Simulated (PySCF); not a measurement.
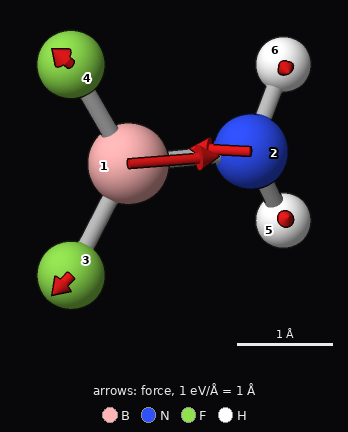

Starting geometry of BNH$_{2}$F$_{2}$ with the computed forces as red arrows. A ball-and-stick model, seen at a tilt.

It is one of the separated reactants of a reaction.

Method: PySCF, RKS PBE0-D4/def2-TZVP, density fitting. 

**What follows when this structure is relaxed?**

It isn't relaxed: the largest force vector, on B1, is 1.03 eV/Å. The final displacements follow the starting forces only in part (cosine between the two patterns 0.44). N2 moves most after the best rigid fit: 0.15 Å. Largest moves by element: N 0.15 Å, H 0.06 Å, F 0.03 Å, B 0.02 Å. Near-neighbour distances that change, for instance: B1–N2 1.415 → 1.392 Å, B1–F3 1.321 → 1.330 Å, N2–H5 1.008 → 1.003 Å. Among the angles between lasting bonds that change: B1–N2–H5 119.2° → 122.4°. After 10 geometry steps the energy has fallen by 1.12 kcal/mol.

Run time: a run of the PBE0-D4/def2-TZVP relaxation behind this (6 atoms in its input) took 54 s (wall time) on 4 threads of Arm Neoverse V1. The host was shared, so the time is rough.
